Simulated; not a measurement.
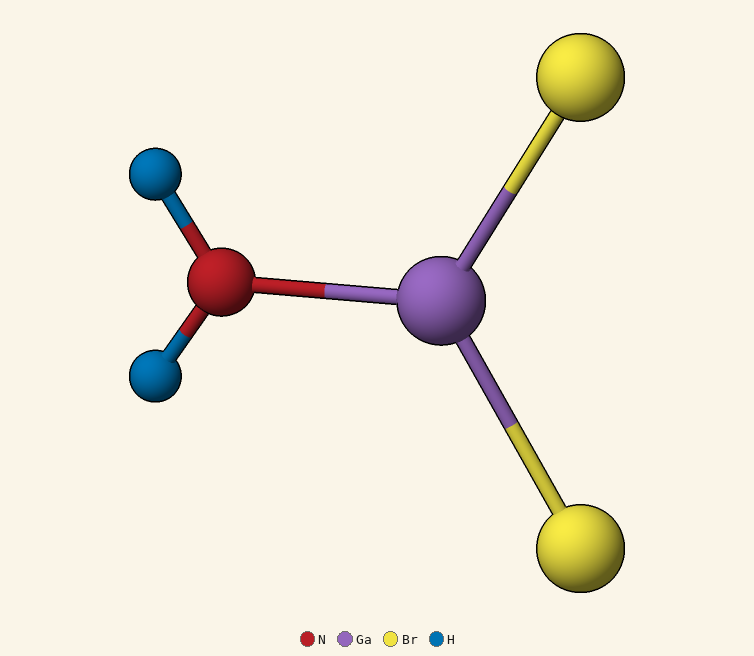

The structure as it stands in the input.

Input:

```yaml
crystal:
  periodic: [false, false, false]
  atoms:
    - {symbol: N, position_ang: [-0.287744, 1.034110, -0.141048]}
    - {symbol: Ga, position_ang: [0.204575, -0.677047, 0.070096]}
    - {symbol: Br, position_ang: [-0.623899, -2.279886, -1.307821]}
    - {symbol: Br, position_ang: [1.673090, -1.247335, 1.704825]}
    - {symbol: H, position_ang: [0.029982, 1.774303, 0.459843]}
    - {symbol: H, position_ang: [-0.953904, 1.331756, -0.832095]}
basis:
  gaussian: {orbitals: def2-SVP}
hamiltonian: {xc: {name: BLYP}, dispersion: d4}
md: {timestep: 1 fs, n_steps: 50, ensemble: nvt_nose_hoover, temperature: 1500, initial_velocities: maxwell_boltzmann, seed: 454}
```

Command:

```sh
dft run in.yaml --threads 4 --pin off --events-out ev --progress --plain --max-ram 10444MiB
```

Result (its end):

```
mean field -193974.08767467 eV, -7128.4162416851 hartree, gradient 6.4e-6 eV, S^2 0.000000; 1 other end points of the search recorded, 0 dependent functions left out
the calculation of the forces begins
reference -193974.08802064 eV, -7128.4162543995 hartree; 55, 55 occupied and 65, 65 virtual orbitals, 1333 factors
md step    50: t =    50.00 fs  T =   437.3 K  F+E_penalty+E_count = -193974.43257221 eV  E_kin = 0.226121 eV  conserved = -193974.23418715 eV  (30 SCF iters, 5 dispersion substeps)
Total energy: -193974.43291819 eV, -7128.4289291504 hartree
Atom 0 at    -0.456739     1.276549    -0.324496 Å, force     2.658522    -0.338125     2.337955 eV/Å
Atom 1 at     0.182733    -0.461086     0.055095 Å, force     0.473740    -1.526941     0.159396 eV/Å
Atom 2 at    -0.600472    -2.364117    -1.281807 Å, force     0.305184     0.886705     0.430726 eV/Å
Atom 3 at     1.713688    -1.386613     1.728407 Å, force    -0.759717     0.749571    -0.776400 eV/Å
Atom 4 at    -1.151644     1.394605     0.392655 Å, force    -0.741645     0.618446     1.119070 eV/Å
Atom 5 at    -0.988440     1.122119    -1.109657 Å, force    -1.936084    -0.389657    -3.270747 eV/Å
Dipole moment:    -0.351274     0.424269    -0.004842 e Å
```

The calculation finished and met its thresholds.

Cost: a run of the calculation behind this (6 atoms in its input) took 69 s of wall time on 4 threads of Arm Neoverse V1. The host was shared, and the program was a development build.
